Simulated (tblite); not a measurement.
# C$_{2}$H$_{5}$F: geometry relaxation

- system: C$_{2}$H$_{5}$F, SMILES CCF
- method: GFN2-xTB geometry optimisation, gas phase (tblite 0.8.0)

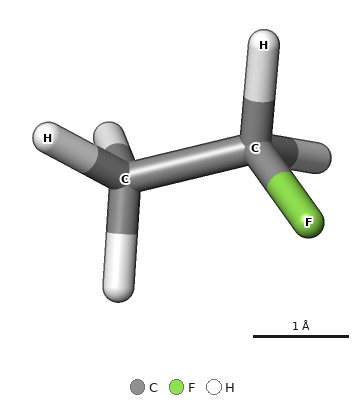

The starting structure (stick view, seen at a tilt).

## Summary

| quantity | value |
| --- | --- |
| outcome | converged |
| total energy | −314.5716 eV |
| hardware | 1 CPU thread, shared host |
| peak memory | 0.18 GiB |

## Input file
```
{"job": {"xc": "GFN2-xTB", "basis": "xTB", "kind": "relax"}, "charge": 0, "multiplicity": 1}
C     -0.740200    -0.072000    -0.089900
C      0.696100     0.057100     0.090500
F      1.486800    -0.603400    -0.826300
H     -0.964900     0.048700    -1.201900
H     -1.231700     0.817400     0.453100
H     -1.209300    -0.998500     0.345900
H      0.948000     1.143200     0.013700
H      1.051300    -0.354900     1.116600
```

The first line tells a small driver script what to run in tblite; the rest is the geometry in Å.

Run as:
```bash
OMP_NUM_THREADS=1 python <driver script> task.json out
```

## Log
```
step      E/eV     max force
  0    -314.22972    3.105
  1    -314.45686    0.749
  2    -314.48773    0.454
  3    -314.51035    0.376
  4    -314.51982    0.325
  5    -314.53025    0.313
  6    -314.53922    0.393
  7    -314.54421    0.222
  8    -314.54631    0.146
  9    -314.54799    0.114
 10    -314.54977    0.189
 11    -314.55119    0.157
 12    -314.55203    0.073
 13    -314.55262    0.072
 14    -314.55326    0.093
 15    -314.55391    0.106
 16    -314.55456    0.076
 17    -314.55541    0.098
 18    -314.55688    0.139
 19    -314.55926    0.206
 20    -314.56229    0.230
 21    -314.56537    0.152
 22    -314.56737    0.105
 23    -314.56869    0.126
 24    -314.56997    0.120
 25    -314.57070    0.080
 26    -314.57099    0.051
 27    -314.57116    0.048
 28    -314.57131    0.041
 29    -314.57146    0.023
 30    -314.57154    0.018
 31    -314.57158    0.018
 32    -314.57160    0.014
 33    -314.57161    0.010
 34    -314.57163    0.008
 35    -314.57164    0.010
 36    -314.57164    0.006
 37    -314.57164    0.003
```

## Trajectory as extended XYZ (Å, eV, eV/Å), 12 frames, from step=0 to step=37
```
8
Properties=species:S:1:pos:R:3:forces:R:3 step=0 energy=-314.22972
C    -0.7402   -0.0720   -0.0899   -3.0250   0.5350  -0.4540
C     0.6961    0.0571    0.0905    2.4490   0.2770   1.8870
F     1.4868   -0.6034   -0.8263   -0.4060   0.0490  -0.0280
H    -0.9649    0.0487   -1.2019   -0.0300  -0.3750   1.4420
H    -1.2317    0.8174    0.4531    0.5540  -1.3120  -0.8150
H    -1.2093   -0.9985    0.3459    0.5870   0.8010  -0.7760
H     0.9480    1.1432    0.0137    0.3070  -0.6690   0.0360
H     1.0513   -0.3549    1.1166   -0.4360   0.6940  -1.2920
8
Properties=species:S:1:pos:R:3:forces:R:3 step=3 energy=-314.51035
C    -0.7770   -0.0553   -0.0916    0.3050  -0.0670   0.0470
C     0.7233    0.0668    0.1260   -0.0670   0.0540  -0.1720
F     1.4655   -0.6012   -0.8228   -0.2150  -0.0550   0.0000
H    -0.9751    0.0317   -1.1531   -0.1680  -0.0850  -0.0710
H    -1.2262    0.7778    0.4263   -0.2900   0.1590   0.0820
H    -1.1911   -0.9727    0.3102    0.0440  -0.1500  -0.1560
H     0.9740    1.1228    0.0200    0.3550   0.0890   0.0880
H     1.0427   -0.3322    1.0867    0.0350   0.0540   0.1820
8
Properties=species:S:1:pos:R:3:forces:R:3 step=6 energy=-314.53922
C    -0.7634   -0.0484   -0.0857   -0.3770   0.0850  -0.0740
C     0.7251    0.0794    0.1255    0.1600   0.0520   0.1270
F     1.4332   -0.6111   -0.8251    0.0000  -0.1250  -0.0760
H    -0.9983    0.0158   -1.1430    0.0520   0.0810  -0.1340
H    -1.2576    0.7747    0.4230   -0.0650  -0.0360   0.0520
H    -1.1756   -0.9828    0.2786    0.1300  -0.1230   0.0970
H     1.0296    1.1254    0.0330    0.1020   0.0540  -0.0170
H     1.0433   -0.3155    1.0955   -0.0030   0.0120   0.0240
8
Properties=species:S:1:pos:R:3:forces:R:3 step=10 energy=-314.54977
C    -0.7782   -0.0408   -0.0901    0.1860  -0.0190   0.0280
C     0.7260    0.0880    0.1291   -0.0710  -0.0040  -0.0700
F     1.4158   -0.6265   -0.8254   -0.0500  -0.0080   0.0680
H    -0.9988    0.0246   -1.1536    0.0230   0.0600   0.0360
H    -1.2820    0.7678    0.4300   -0.0530  -0.0360   0.0190
H    -1.1496   -0.9950    0.2784    0.0460   0.0410  -0.0230
H     1.0610    1.1276    0.0333   -0.0370  -0.0390  -0.0470
H     1.0420   -0.3082    1.1000   -0.0450   0.0050  -0.0110
8
Properties=species:S:1:pos:R:3:forces:R:3 step=13 energy=-314.55262
C    -0.7735   -0.0372   -0.0902   -0.0290   0.0110   0.0170
C     0.7224    0.0912    0.1277    0.0670  -0.0010   0.0190
F     1.4047   -0.6359   -0.8190    0.0210  -0.0530  -0.0210
H    -0.9940    0.0371   -1.1531    0.0010   0.0240   0.0290
H    -1.2958    0.7573    0.4346    0.0130  -0.0050   0.0240
H    -1.1314   -0.9952    0.2767   -0.0170  -0.0310  -0.0580
H     1.0684    1.1242    0.0260   -0.0300   0.0410  -0.0510
H     1.0354   -0.3040    1.0990   -0.0250   0.0150   0.0410
8
Properties=species:S:1:pos:R:3:forces:R:3 step=16 energy=-314.55456
C    -0.7698   -0.0348   -0.0870   -0.0670  -0.0150  -0.0230
C     0.7271    0.0924    0.1273   -0.0470  -0.0020   0.0190
F     1.4010   -0.6498   -0.8154    0.0180   0.0040   0.0470
H    -0.9904    0.0508   -1.1477   -0.0150   0.0230  -0.0270
H    -1.3019    0.7497    0.4431    0.0590  -0.0040   0.0480
H    -1.1232   -0.9998    0.2649   -0.0220  -0.0350  -0.0390
H     1.0662    1.1273    0.0113    0.0240  -0.0290  -0.0220
H     1.0273   -0.2982    1.1051    0.0500   0.0560  -0.0030
8
Properties=species:S:1:pos:R:3:forces:R:3 step=20 energy=-314.56229
C    -0.7769   -0.0352   -0.0849    0.2230  -0.0470  -0.0310
C     0.7239    0.0952    0.1299   -0.0680  -0.0150  -0.1190
F     1.3960   -0.7022   -0.7736   -0.0360   0.0500   0.1250
H    -0.9876    0.1185   -1.1395   -0.1080   0.0300  -0.0150
H    -1.2953    0.7168    0.5030   -0.0230  -0.0910   0.0060
H    -1.1082   -1.0335    0.1963   -0.0470   0.1040   0.0010
H     1.0638    1.1225   -0.0579    0.0110  -0.1220   0.0870
H     1.0205   -0.2445    1.1285    0.0480   0.0910  -0.0540
8
Properties=species:S:1:pos:R:3:forces:R:3 step=23 energy=-314.56869
C    -0.7717   -0.0355   -0.0883   -0.0800   0.0270  -0.0360
C     0.7191    0.0977    0.1268    0.1050  -0.0190   0.0090
F     1.3873   -0.7403   -0.7328    0.0920  -0.0790  -0.0330
H    -1.0009    0.1692   -1.1315   -0.0660   0.0320   0.0100
H    -1.2949    0.6769    0.5446   -0.0220  -0.0740  -0.0250
H    -1.0979   -1.0474    0.1415   -0.0170   0.0470   0.0420
H     1.0741    1.1078   -0.0974   -0.0010   0.0530   0.0230
H     1.0210   -0.1909    1.1388   -0.0120   0.0120   0.0110
8
Properties=species:S:1:pos:R:3:forces:R:3 step=26 energy=-314.57099
C    -0.7710   -0.0343   -0.0931   -0.0010  -0.0010   0.0040
C     0.7242    0.0963    0.1230   -0.0230   0.0100  -0.0030
F     1.3939   -0.7635   -0.7154    0.0490   0.0070   0.0120
H    -1.0141    0.1963   -1.1271   -0.0240   0.0090  -0.0020
H    -1.2971    0.6526    0.5615   -0.0120   0.0320   0.0130
H    -1.0963   -1.0482    0.1221    0.0030  -0.0320   0.0050
H     1.0767    1.1052   -0.1134    0.0270   0.0060  -0.0260
H     1.0198   -0.1667    1.1440   -0.0190  -0.0300  -0.0040
8
Properties=species:S:1:pos:R:3:forces:R:3 step=30 energy=-314.57154
C    -0.7721   -0.0347   -0.0933   -0.0010   0.0030  -0.0040
C     0.7240    0.0966    0.1215    0.0060  -0.0010   0.0000
F     1.4031   -0.7617   -0.7124   -0.0080   0.0060   0.0000
H    -1.0205    0.1975   -1.1261   -0.0070  -0.0050   0.0040
H    -1.2970    0.6548    0.5619    0.0160  -0.0070  -0.0010
H    -1.0974   -1.0495    0.1236    0.0130   0.0090  -0.0020
H     1.0794    1.1051   -0.1158   -0.0010  -0.0070  -0.0010
H     1.0166   -0.1704    1.1424   -0.0180   0.0020   0.0030
8
Properties=species:S:1:pos:R:3:forces:R:3 step=33 energy=-314.57161
C    -0.7718   -0.0341   -0.0938    0.0000   0.0010  -0.0040
C     0.7242    0.0972    0.1209   -0.0020   0.0000   0.0000
F     1.4025   -0.7666   -0.7071    0.0000  -0.0040  -0.0050
H    -1.0235    0.2041   -1.1241   -0.0040  -0.0020  -0.0070
H    -1.2966    0.6493    0.5672    0.0090   0.0020   0.0050
H    -1.0935   -1.0510    0.1166    0.0030  -0.0020   0.0030
H     1.0817    1.1032   -0.1221    0.0000   0.0040   0.0040
H     1.0133   -0.1646    1.1440   -0.0060   0.0020   0.0040
8
Properties=species:S:1:pos:R:3:forces:R:3 step=37 energy=-314.57164
C    -0.7717   -0.0341   -0.0944    0.0010  -0.0010   0.0010
C     0.7241    0.0971    0.1206    0.0000   0.0000  -0.0020
F     1.4032   -0.7646   -0.7092    0.0000  -0.0010   0.0020
H    -1.0244    0.2012   -1.1253    0.0010   0.0000   0.0010
H    -1.2945    0.6514    0.5661    0.0000   0.0010   0.0000
H    -1.0934   -1.0503    0.1195    0.0000  -0.0010   0.0000
H     1.0815    1.1039   -0.1195    0.0000   0.0010   0.0020
H     1.0116   -0.1668    1.1438   -0.0010   0.0010  -0.0030
```

Run time: the GFN2-xTB geometry optimisation behind this (8 atoms in its input) took 0.14 s on one thread of Intel Xeon Platinum 8259CL. The machine was shared with other jobs.
